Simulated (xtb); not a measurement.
# GFN2-xTB run of GaH2Cl (SMILES [Cl][GaH2])

Aim: the electronic atomisation energy of GaH2Cl at GFN2-xTB, from 4 runs. 

The results are computed with xtb 6.7.1 later snapshot.

8 further runs of the same task are left out: 8 set aside as unsound or not needed.

### Step 1. Starting point

GaH2Cl: 4 atoms, total charge 0, spin state singlet. SMILES: `[Cl][GaH2]`. Geometry: a GFN2-xTB relaxation, a rough one for these elements and not checked as a minimum.

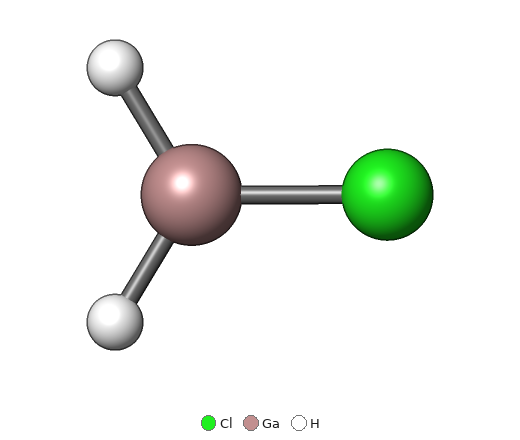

The structure, seen from a chosen angle (chlorine green, gallium pink, hydrogen white).

### Step 2. Energy and gradient at GFN2-xTB

coord reads:

```
$coord angs
    -1.7179700     0.5261900    -0.7736100  Cl
     0.0988700    -0.0303900     0.0452600  Ga
     0.6268300    -1.4976900    -0.0799600  H
     0.9922600     1.0018800     0.8083200  H
$end
```

On the command line:

```console
$ xtb --chrg 0 --gfn 2 --grad --json --parallel 1 -- coord > xtb.out 2> xtb.err
```

Log:

```text
* xtb version 6.7.1
[...]
          :  # basis functions                  22          :
[...]
          :  # electrons                        12          :
[...]
          :  Hamiltonian                  GFN2-xTB          :
[...]
          :  net charge                          0          :
          :  unpaired electrons                  0          :
[...]
   *** convergence criteria satisfied after 11 iterations ***
[...]
         ::                     SUMMARY                     ::
         :::::::::::::::::::::::::::::::::::::::::::::::::::::
         :: total energy              -6.811033774944 Eh    ::
         :: gradient norm              0.000216416677 Eh/a0 ::
         :: HOMO-LUMO gap              5.269351067026 eV    ::
         ::.................................................::
         :: SCC energy                -6.823453825556 Eh    ::
         :: -> isotropic ES            0.015316119568 Eh    ::
         :: -> anisotropic ES          0.001393728687 Eh    ::
         :: -> anisotropic XC         -0.000433913677 Eh    ::
         :: -> dispersion             -0.001573813119 Eh    ::
         :: repulsion energy           0.012420050612 Eh    ::
         :: add. restraining           0.000000000000 Eh    ::
         :: total charge               0.000000000000 e     ::
         :::::::::::::::::::::::::::::::::::::::::::::::::::::
[...]
         6        2.0000           -0.4387693             -11.9395 (HOMO)
         7                         -0.2451242              -6.6702 (LUMO)
[...]
     #   Z          covCN         q      C6AA      α(0)
     1  17          0.793    -0.075   101.364    15.401
     2  31          2.597     0.142   215.131    32.892
     3   1          0.902    -0.034     3.718     3.017
     4   1          0.902    -0.033     3.715     3.016
[...]
molecular dipole:
                 x           y           z       tot (Debye)
 q only:        0.168      -0.051       0.076
   full:        0.256      -0.078       0.117       0.743
molecular quadrupole (traceless):
[...]
          | TOTAL ENERGY               -6.811033774944 Eh   |
          | GRADIENT NORM               0.000216416677 Eh/α |
          | HOMO-LUMO GAP               5.269351067026 eV   |
           -------------------------------------------------
[...]
```

Standard error:

```text
normal termination of xtb
```

Wall time 0.022 s (1 thread of Arm Neoverse V1, shared host).

### Step 3. The Cl atom: a single-point energy at GFN2-xTB

struc.xyz reads:

```xyz
1

Cl     0.000000     0.000000     0.000000
```

Run the same way, it converges to -4.48253 Eh (log not shown).

### Step 4. The Ga atom: a single-point energy at GFN2-xTB

geom.xyz reads:

```xyz
1
Ga
Ga     0.00000000     0.00000000     0.00000000
```

On the command line:

```console
$ xtb geom.xyz --uhf 1 --sp --json --parallel 1 | tee geom.out
```

Log:

```text
* xtb version 6.7.1
[...]
          :  # basis functions                  10          :
[...]
          :  # electrons                         3          :
[...]
          :  Hamiltonian                  GFN2-xTB          :
[...]
          :  net charge                          0          :
          :  unpaired electrons                  1          :
[...]
   *** convergence criteria satisfied after 3 iterations ***
[...]
         ::                     SUMMARY                     ::
         :::::::::::::::::::::::::::::::::::::::::::::::::::::
         :: total energy              -1.081111835714 Eh    ::
         :: gradient norm              0.000000000000 Eh/a0 ::
         :: HOMO-LUMO gap              0.000000000000 eV    ::
         ::.................................................::
         :: SCC energy                -1.081111835714 Eh    ::
         :: -> isotropic ES            0.000000000000 Eh    ::
         :: -> anisotropic ES          0.000000000000 Eh    ::
         :: -> anisotropic XC          0.000000000000 Eh    ::
         :: -> dispersion              0.000000000000 Eh    ::
         :: repulsion energy           0.000000000000 Eh    ::
         :: add. restraining           0.000000000000 Eh    ::
         :: total charge              -0.000000000000 e     ::
         :::::::::::::::::::::::::::::::::::::::::::::::::::::
[...]
         2        0.3333           -0.1642648              -4.4699 (HOMO)
         3        0.3333           -0.1642648              -4.4699 (LUMO)
[...]
     #   Z          covCN         q      C6AA      α(0)
     1  31          0.000    -0.000   493.372    56.251
 Mol. C6AA /au·bohr⁶  :        493.371581
 Mol. C8AA /au·bohr⁸  :      55463.931982
 Mol. α(0) /au        :         56.251410
[...]
molecular dipole:
                 x           y           z       tot (Debye)
 q only:        0.000       0.000       0.000
   full:        0.000       0.000       0.000       0.000
molecular quadrupole (traceless):
[...]
          | TOTAL ENERGY               -1.081111835714 Eh   |
          | GRADIENT NORM               0.000000000000 Eh/α |
          | HOMO-LUMO GAP               0.000000000000 eV   |
           -------------------------------------------------
[...]
```

Standard error:

```text
normal termination of xtb
```

Run time: 0.022 s. Hardware: 1 thread of Arm Neoverse V1, shared host.

### Step 5. The H atom: the energy at GFN2-xTB

coord reads:

```
$coord angs
     0.0000000     0.0000000     0.0000000  H
$end
```

Run the same way, it converges to -0.39348 Eh (log not shown).

### Step 6. Outcome

Level: GFN2-xTB.

| quantity | value |
| --- | --- |
| molecule: total energy | -6.81103 Eh |
| molecule: dipole moment | 0.74 D |
| molecule: HOMO energy | -11.94 eV |
| molecule: LUMO energy | -6.67 eV |
| molecule: HOMO–LUMO gap | 5.27 eV |
| molecule: dispersion energy | -4.13 kJ/mol |
| molecule: largest force on an atom | 0.008 eV/Å |
| molecule: mean polarisability (D4 model) | 54.3 bohr³ |
| Cl atom: total energy | -4.48253 Eh |
| Cl atom: dipole moment | 0.00 D |
| Cl atom: HOMO energy (partly filled) | -12.67 eV |
| Cl atom: LUMO energy | -0.24 eV |
| Cl atom: mean polarisability (D4 model) | 14.7 bohr³ |
| Ga atom: total energy | -1.08111 Eh |
| Ga atom: dipole moment | 0.00 D |
| Ga atom: HOMO energy (partly filled) | -4.47 eV |
| Ga atom: LUMO energy | -4.47 eV |
| Ga atom: mean polarisability (D4 model) | 56.3 bohr³ |
| H atom: total energy | -0.39348 Eh |
| H atom: dipole moment | 0.00 D |
| H atom: HOMO energy (partly filled) | -10.71 eV |
| H atom: mean polarisability (D4 model) | 5.0 bohr³ |
| electronic atomisation energy | 12.529 eV |

The method runs without spin polarisation, so open shells lack the exchange term that lowers high spin: such energies come out too high. Taking the molecule apart into free atoms costs 12.53 eV (289 kcal/mol), before zero-point energy and without spin-orbit coupling. Tight-binding and semi-empirical models aren't fitted to free atoms, so this value can be far from the true one.
